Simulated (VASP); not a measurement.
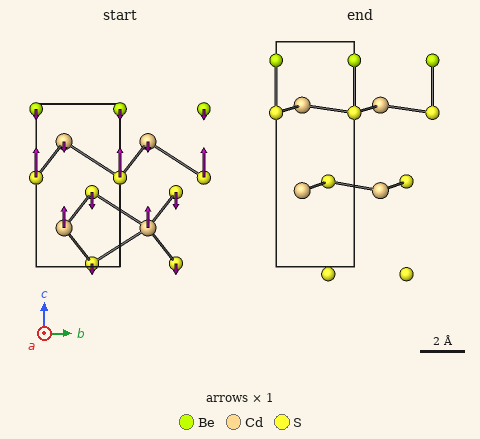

The structure of crystalline BeCd2S3 (a generated structure, set up in P3m1) before (left) and after (right) a relaxation, at one scale. The purple arrows give the displacements (the part carried along by the change of the cell is left out), at their true length.

Style: ball-and-stick. Shown: the cell of the calculation, repeated 1 × 2 × 1 with one cell outlined, along the a axis.

The run lets cell and atoms move.

Computed with VASP 6.6.1, Kohn-Sham DFT of a periodic cell, PBE, VASP PAW PBE potentials, recommended.

Input
```
SYSTEM = BeCd2S3
  PREC = Normal
  ENCUT = 520
  EDIFF = 1E-4
  ISMEAR = 0
  SIGMA = 0.15
  LREAL = .FALSE.
  LASPH = .TRUE.
  NELM = 60
  ALGO = Fast
  ISIF = 3
  LWAVE = .FALSE.
  LCHARG = .FALSE.
  GGA = PE
  IBRION = 2
  NSW = 24
  EDIFFG = -0.08
```

Run as
```bash
cat potpaw_PBE.64/Be/POTCAR potpaw_PBE.64/Cd/POTCAR potpaw_PBE.64/S/POTCAR > POTCAR
mpirun -np 1 vasp_std > vasp.out
```

Q: Summarise the run.

A: The relaxation stopped without meeting its thresholds, so the last structure isn't shown to be converged. After 23 geometry steps the energy has fallen by 727 meV per atom. Largest force component: 0.94 eV/Å at the start, 0.64 eV/Å at the end. The pressure goes from −5.84 to −1.99 GPa. The atom that moves furthest relative to the cell is an S atom (1.41 Å along +c). Largest moves by element: S 1.41 Å, Cd 1.03 Å, Be 0.54 Å. Cell: a = b 4.457 → 4.156 Å (−6.7 %), c 7.488 → 10.360 Å (+38.3 %). Volume +20.3 %. Some distances before and after: Cd–S 3.047 → 4.531 Å, S–S 2.659 → 3.968 Å, Be–S 3.156 → 2.412 Å, Cd–S 3.060 → 2.425 Å. New near contacts form, among them: Be–S (3.16 → 2.41 Å). Bond angles that change, for instance: S–Cd–S 93.5° → 117.9°, Cd–S–Cd 93.5° → 117.9°, S–Cd–S 93.7° → 117.0°. The space group stays P3m1 (No. 156). The volume changes by over a tenth within one run on a fixed set of plane waves, so the end point should be relaxed again from the new cell.

The PBE cell relaxation behind this (6 atoms in its input) lasted 3.1 min of wall time on one MPI rank of Intel Xeon Platinum 8488C (Sapphire Rapids). The host was shared with other jobs.
